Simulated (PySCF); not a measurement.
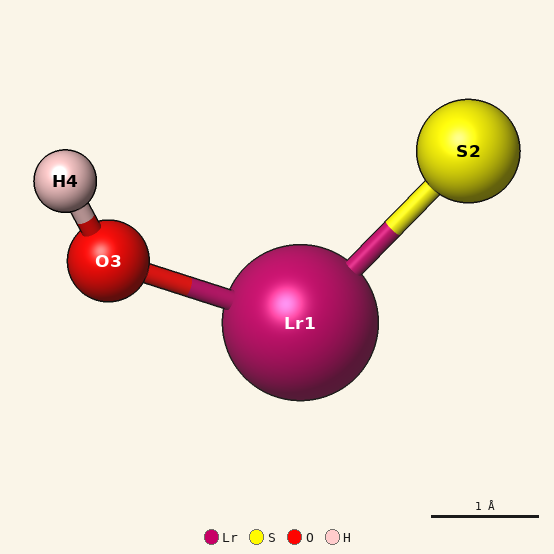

Numbered structure. The species is neutral and a spin singlet. The geometry was computed by an optimisation with PBE/RSC97/def2-SVP with core potentials.

Which bond is the longest?

Answer. Lr1–S2, 2.320 Å.

The search tried a few shapes and spins; others may lie lower.

The calculation behind this (4 atoms in its input) took 85 s of wall time on 4 threads (processor not recorded).
